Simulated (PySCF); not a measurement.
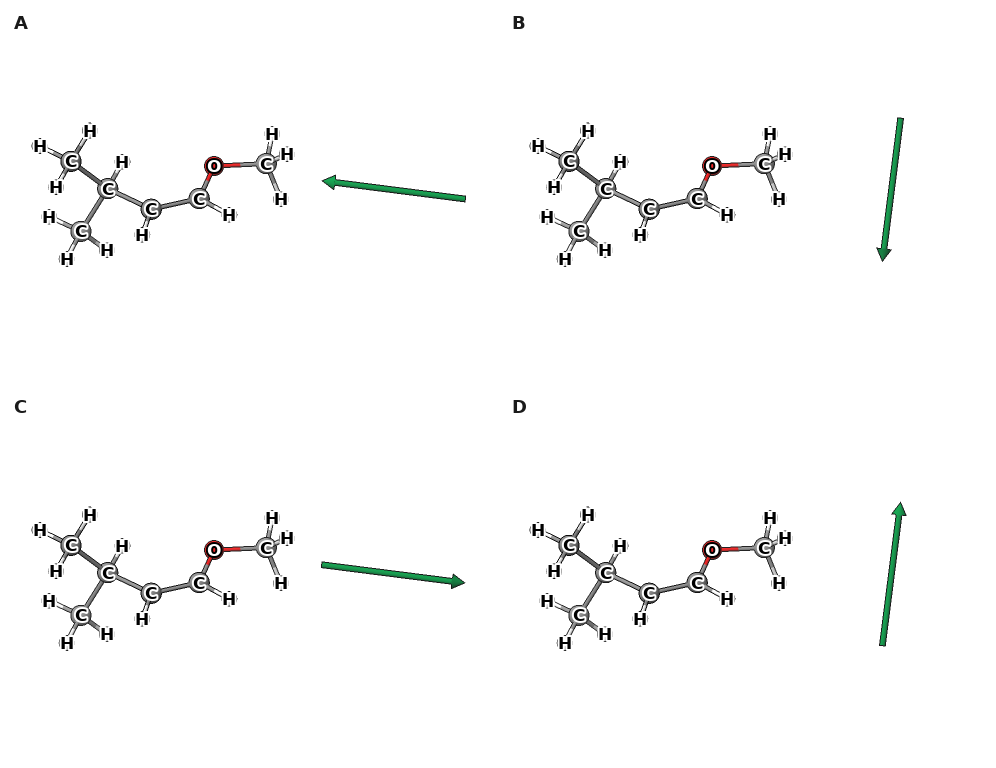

The same molecule four times, each with an arrow. The geometry was computed by an optimisation with GFN2-xTB. No frequency run is at hand to confirm it as a minimum. Level of theory: ωB97X-D/def2-SVPD, gas phase (PySCF 2.14.0).

**Which arrow points along the dipole moment, from the negative to the positive end?**

C. The dipole moment is 1.42 D.

The TDDFT wB97X-D/def2-SVPD run behind this (19 atoms in its input) took 51 s of wall time on one thread (processor not recorded).
